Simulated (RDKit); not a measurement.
# C2H8OSi (SMILES CO[SiH2]C) at UFF

Wanted: a geometry optimisation of C2H8OSi. The job is set up through a Python script.

The results are computed with RDKit 2026.09.1.

1 further run of the same task is left out (set aside as unsound or not needed).

**1. The structure to begin with**

The species is C2H8OSi (12 atoms), meant as a singlet with charge 0. SMILES: `CO[SiH2]C`. The shape is that of a PBE0-D4/def2-TZVP optimisation. This is one conformer, not always the lowest. The run starts from this shape.

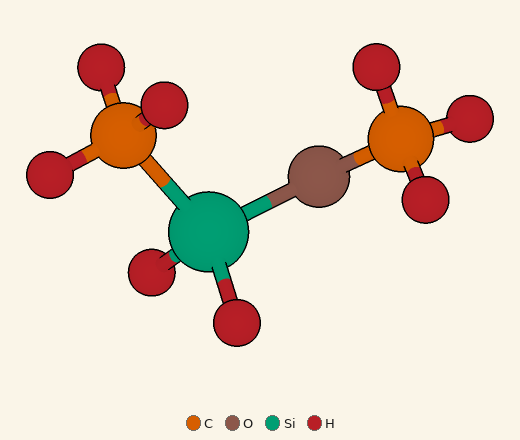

The structure, seen from a chosen angle (carbon orange, oxygen brown, silicon teal, hydrogen red).

**2. A geometry optimisation at UFF**

mol.xyz

```xyz
12

C      0.090900     1.599500    -1.010700
O      0.715300     0.340300    -1.046300
Si     0.813100    -0.647300     0.266900
C     -0.854200    -1.277000     0.813400
H      0.306500     2.118000    -1.946800
H      0.464400     2.214400    -0.182200
H     -0.997200     1.508100    -0.911500
H      1.443100     0.096400     1.398500
H      1.691700    -1.767900    -0.148800
H     -1.508800    -0.460000     1.127200
H     -0.737300    -1.953800     1.664700
H     -1.350500    -1.825700     0.009500
```

job.py

```python
# UFF minimise with RDKit
import json
import numpy as np
from rdkit import Chem
from rdkit.Chem import AllChem
from rdkit.Chem import rdDetermineBonds

m = Chem.MolFromXYZFile("mol.xyz")
rdDetermineBonds.DetermineBonds(m, charge=0)
print("perceived SMILES:", Chem.MolToSmiles(Chem.RemoveHs(m)))
symbols = [a.GetSymbol() for a in m.GetAtoms()]
start = m.GetConformer().GetPositions().copy()

ff = AllChem.UFFGetMoleculeForceField(m)
e0 = ff.CalcEnergy()
print(f"start   E = {e0:.5f} kcal/mol")
path, flag, n = [], 1, 0
while flag and n < 2000:
    flag = ff.Minimize(maxIts=20, forceTol=0.0001)
    n += 20
    path.append((n, ff.CalcEnergy(), m.GetConformer().GetPositions().tolist()))
    print(f"{n:5d}   E = {path[-1][1]:.5f} kcal/mol")
print("converged" if flag == 0 else "iteration limit reached")
final = m.GetConformer().GetPositions()
for a, p in zip(symbols, final):
    print(f"{a:<2} {p[0]:11.5f} {p[1]:11.5f} {p[2]:11.5f}")
print(f"energy gained {e0 - path[-1][1]:.4f} kcal/mol")
json.dump(dict(symbols=symbols, start=start.tolist(), start_energy=e0, energy=path[-1][1], final=final.tolist(), path=path, success=flag == 0), open("results.json", "w"))
```

Started as:

```sh
$ python job.py
```

Output:

```text
perceived SMILES: CO[SiH2]C
start   E = 15.00192 kcal/mol
   20   E = 2.89904 kcal/mol
   40   E = 2.76418 kcal/mol
   60   E = 2.70711 kcal/mol
   80   E = 2.68933 kcal/mol
  100   E = 2.68226 kcal/mol
  120   E = 2.68020 kcal/mol
  140   E = 2.68004 kcal/mol
  160   E = 2.67998 kcal/mol
  180   E = 2.67996 kcal/mol
  200   E = 2.67996 kcal/mol
  220   E = 2.67996 kcal/mol
  240   E = 2.67996 kcal/mol
  260   E = 2.67996 kcal/mol
converged
C      0.15735     1.57634    -0.94288
O      0.60737     0.27696    -1.23467
Si     0.76548    -0.60484     0.24765
C     -0.88989    -1.31422     0.74256
H      0.04520     2.13032    -1.89735
H      0.89684     2.13335    -0.32451
H     -0.84158     1.56319    -0.45152
H      1.27454     0.26069     1.32391
H      1.71382    -1.71029     0.04778
H     -1.60823    -0.48966     0.92793
H     -0.77153    -1.91477     1.66764
H     -1.27237    -1.96208    -0.07262
energy gained 12.3220 kcal/mol
```

Wall time 0.2 s (1 thread of Arm Neoverse V1, shared host).

The path in brief:

```csv
step,energy from the first frame kept (eV)
20,0.0000
40,-0.0058
60,-0.0083
80,-0.0091
100,-0.0094
120,-0.0095
140,-0.0095
160,-0.0095
180,-0.0095
200,-0.0095
220,-0.0095
240,-0.0095
260,-0.0095
```

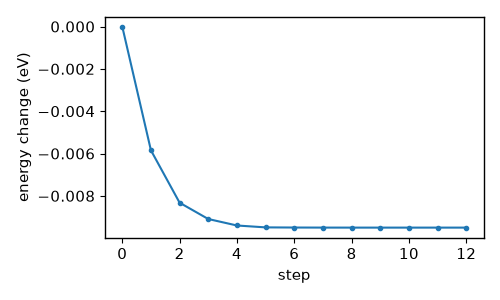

Energy along the run.

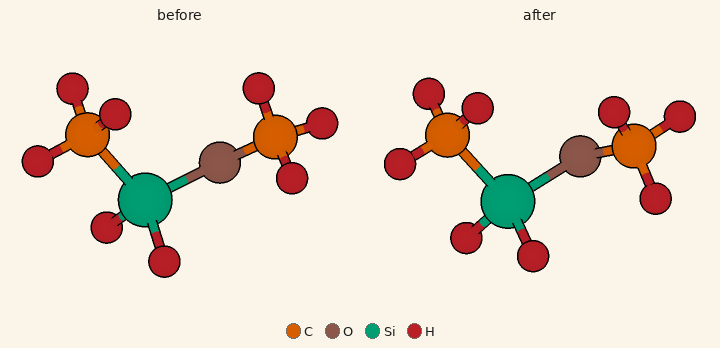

Before and after, at one scale.

After the run. Bond lengths: C1–O2 1.406 Å, O2–Si3 1.732 Å, Si3–C4 1.868 Å, C1–H5 1.109 Å, C1–H6 1.113 Å, C1–H7 1.113 Å, Si3–H8 1.472 Å, Si3–H9 1.470 Å, C4–H10 1.109 Å, C4–H11 1.109 Å, C4–H12 1.109 Å. Some angles: C1–O2–Si3 108.8°, O2–Si3–C4 109.8°, O2–C1–H5 108.4°, O2–C1–H6 111.4°, O2–C1–H7 111.6°, O2–Si3–H8 111.0°, O2–Si3–H9 109.0°, C4–Si3–H8 109.6°, C4–Si3–H9 108.8°, Si3–C4–H10 109.6°.

**3. What came out**

Level: UFF.

```
                      quantity       value
steric energy (arbitrary zero)  0.00427 Eh
```

What this shows: At the final geometry: Bond lengths: C1–O2 1.406 Å, O2–Si3 1.732 Å, Si3–C4 1.868 Å, C1–H5 1.109 Å, C1–H6 1.113 Å, C1–H7 1.113 Å, Si3–H8 1.472 Å, Si3–H9 1.470 Å, C4–H10 1.109 Å, C4–H11 1.109 Å, C4–H12 1.109 Å. Some angles: C1–O2–Si3 108.8°, O2–Si3–C4 109.8°, O2–C1–H5 108.4°, O2–C1–H6 111.4°, O2–C1–H7 111.6°, O2–Si3–H8 111.0°, O2–Si3–H9 109.0°, C4–Si3–H8 109.6°, C4–Si3–H9 108.8°, Si3–C4–H10 109.6°. The optimisation took 260 steps and changed the energy by -0.534 eV.
